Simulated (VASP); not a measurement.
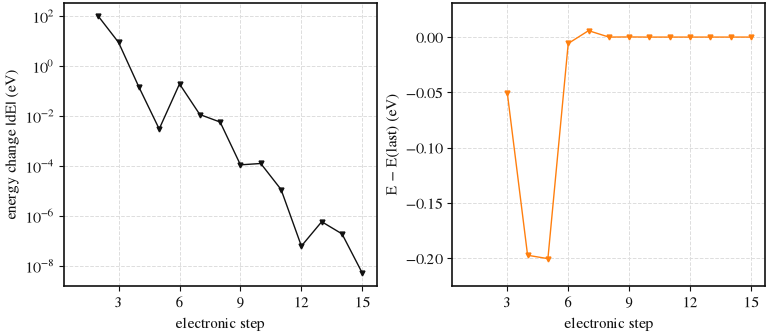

The plot shows the electronic steps of a calculation: energy change |dE|, free energy less its last value. The first two energies lie far off the scale and aren't drawn.

NaCl (2 atoms in the cell), run with VASP.

INCAR
```
ENCUT = 520.000000
EDIFF = 1.00e-07
GGA = PE
PREC = Accurate
IBRION = -1
ISIF = 2
NBANDS = 14
NSW = 0
LASPH = .TRUE.
LCHARG = .FALSE.
LWAVE = .FALSE.
LREAL = .FALSE.
ISMEAR = -5
SIGMA = 0.2
NELM = 65
```

KPOINTS
```
KPOINTS created by Atomic Simulation Environment
0
Gamma
8 8 8
0 0 0
```

POSCAR
```
Na Cl
 1.0000000000000000
     0.0000000000000000    2.8307258136000000    2.8307258136000000
     2.8307258136000000    0.0000000000000000    2.8307258136000000
     2.8307258136000000    2.8307258136000000    0.0000000000000000
 Na  Cl
   1   1
Cartesian
  0.0000000000000000  0.0000000000000000  0.0000000000000000
  2.8307258136000000  2.8307258136000000  2.8307258136000000
```

Was self-consistency reached?

Answer. Converged, in 15 steps. The energy change falls unevenly and jumps up by a factor of two or more twice on the way down, most sharply at step 6 (by a factor of about 60). The jump at step 6 comes where the charge density, held fixed for the first 5 steps, starts to be updated.

Read the energy change at the first and at the last step drawn.

Answer. It starts near 100 and ends near 5 × 10⁻⁹ eV.

Time and hardware: the VASP run behind this (2 atoms in its input) took 13 s (wall time) on one MPI rank of Intel Xeon Platinum 8488C. The command was `mpirun -np 1 vasp_std`. The host was shared, so the time is rough.
